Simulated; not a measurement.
Geometry relaxation, with input and output: Cr

System: Cr (slab, 3 atoms in the cell).
Method: DFT, PBE, plane waves, PAW.

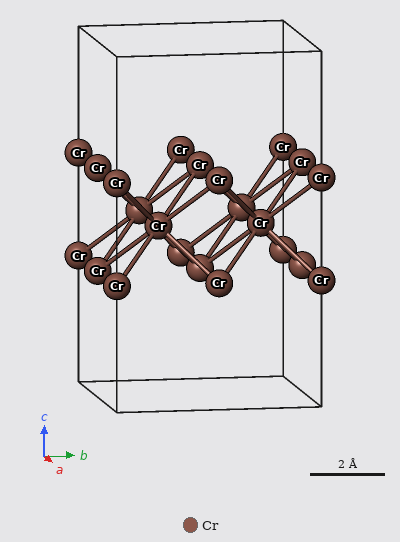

The input geometry (ball-and-stick view of the 2 × 2 repeat of the cell, with the vacuum cut short, seen slightly off an axis). Near neighbours in the crystal (not all of them lie inside the picture): Cr has 4 Cr at 2.47 Å; Cr has 8 Cr at 2.47 Å.

## Input
```yaml
crystal:
  lattice:
    - [2.8486260734, 0.0, 0.0]
    - [0.0, 2.8486260734, 0.0]
    - [0.0, 0.0, 18.8486]
  atoms:
    - { symbol: Cr, position: [0.0, 0.0, 0.4244340144], spin: 2.0 }
    - { symbol: Cr, position: [0.5, 0.5, 0.5], spin: 2.0 }
    - { symbol: Cr, position: [0.0, 0.0, 0.5755659856], spin: 2.0 }
magnetization:
  spin_polarized: true
kpoints:
  mp_grid: { grid: [14, 14, 1] }
scf:
  occupations: { method: fermi_dirac, width: 0.3 }
  n_extra_bands: 0
  max_iter: 60
hamiltonian:
  xc: pbe
  pseudopotentials: { kind: paw }
output:
  forces: true
  stress: true
  eigenvalues: true
relax:
  f_tol: 0.01
  max_steps: 40
efield:
  axis: 3
  amplitude: 0
  dipole_correction: true
```

Machine: 2 threads of Arm Neoverse V2, 24 GiB of memory available, shared host.

Launch command:
```bash
dft run input.yaml --threads 2 --pin off --max-ram 6144MiB --backend cpu --events-out ev --progress --plain --runs-dir out
```

## What the program printed
```
Error: inconsistent input (scf.n_extra_bands): n_bands = 21 cannot host the net starting moment |Σ_I m_I| = 6.0000 μB: with N_el = 42 the majority spin channel must hold (N_el + |M|)/2 = 24.0000 electrons at no more than one per band — at least 24 bands (21 bands cap the reachable moment at 2·n_bands − N_el = 0.0000 μB); raise scf.n_extra_bands until at least 24 bands are solved (omitted, it auto-derives to 33)
```

## Outcome

```csv
quantity,value
outcome,refused by the program
```

## Diagnosis

This input holds a deliberate fault: too few bands (`scf.n_extra_bands` and `scf.occupations`). Smearing needs empty bands above the Fermi level. The program refused the input: “inconsistent input (scf.n_extra_bands): n_bands = 21 cannot host the net starting moment |Σ_I m_I| = 6.0000 μB: with N_el = 42 the majority spin channel must hold (N_el + |M|)/2 = 24.0000 electrons at no more than one per band — at least 24 bands (21 bands cap the reachable moment at 2·n_bands − N_el = 0.0000 μB) …”

Time and hardware: the run behind this (3 atoms in its input) lasted 0.04 s of wall time on 2 threads of Arm Neoverse V2. The machine was shared, and the program was a development build.
